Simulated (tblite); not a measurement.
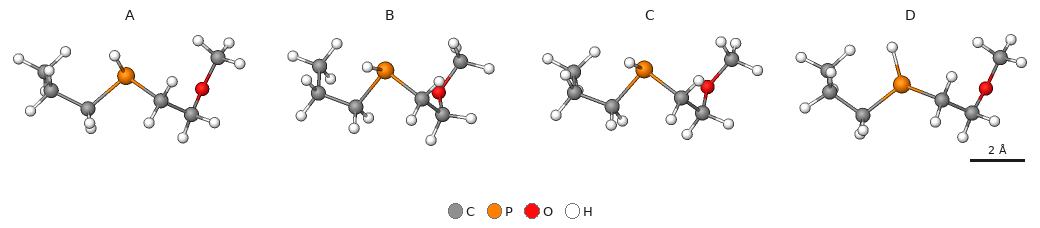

4 geometries from one relaxation of C6H15OP, in shuffled order. Style: ball-and-stick. Shown at a tilt.

Theory: GFN2-xTB geometry optimisation, gas phase in tblite. 

**Order the frames from highest to lowest energy.**

D, A, C, B. They are steps 0, 52, 102, 179, at +38.1 kcal/mol, +3.02 kcal/mol, +1.01 kcal/mol relative to the last. The energy falls by 38.1 kcal/mol in 179 geometry steps. The atom that moves furthest after the best rigid fit is an H atom (1.91 Å). By element the largest moves are H 1.91 Å, O 1.02 Å, P 0.96 Å, C 0.91 Å. Among the contacts that change: C–O 1.366 → 1.411 Å, H–P 1.456 → 1.411 Å, C–H 1.130 → 1.088 Å, C–C 1.495 → 1.530 Å. Among the angles between lasting bonds that change: C–P–H 114.1° → 93.5°, C–P–H 112.4° → 94.7°, C–P–C 113.9° → 98.5°. Groups turn about C–C by about 30°. Cost: 1.1 s on 1 thread of Arm Neoverse V2, with other jobs on the host.
